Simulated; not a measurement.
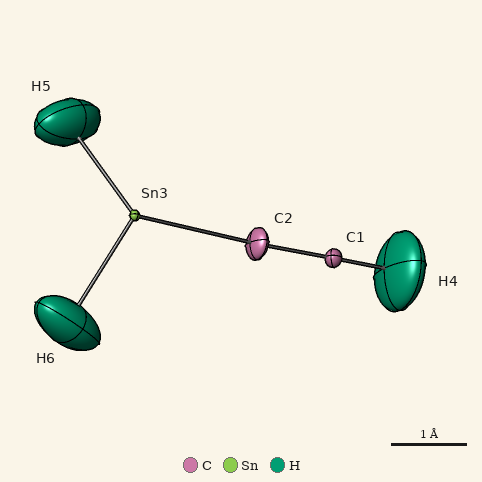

Displacement ellipsoids at the 50 % level, enlarged 2 times, from the internal vibrations of the free molecule (harmonic, no overall translation or rotation; no half-axis is drawn under 0.075 Å). Charge 0, doublet. Vibrations computed with UKS PBE0-D4/def2-TZVP, core potentials on Sn. Temperature: 100 K.

Which atom moves most?

Answer. H4, with U_eq = 0.0230 Å².

Does H4 move more along its bond or across it?

Answer. Across it: the root-mean-square amplitude is 0.080 Å along the bond and up to 0.178 Å across, since bending and torsion are softer than stretching.

Give the displacement parameters, one line for each set of equivalent atoms.

| atom | U_eq (Å²) | rms amplitudes (Å) |
| --- | --- | --- |
| C1 | 0.0017 | 0.038, 0.043, 0.044 |
| C2 | 0.0040 | 0.039, 0.072, 0.072 |
| Sn3 | 0.00003 | 0.003, 0.003, 0.008 |
| H4 | 0.0230 | 0.080, 0.176, 0.178 |
| H5, H6 | 0.0193 | 0.094, 0.117, 0.188 |

Time and hardware: a run of the PBE0-D4/def2-TZVP vibrational analysis behind this (6 atoms in its input) took 84 s on 2 threads (processor not recorded). The program was a development build.
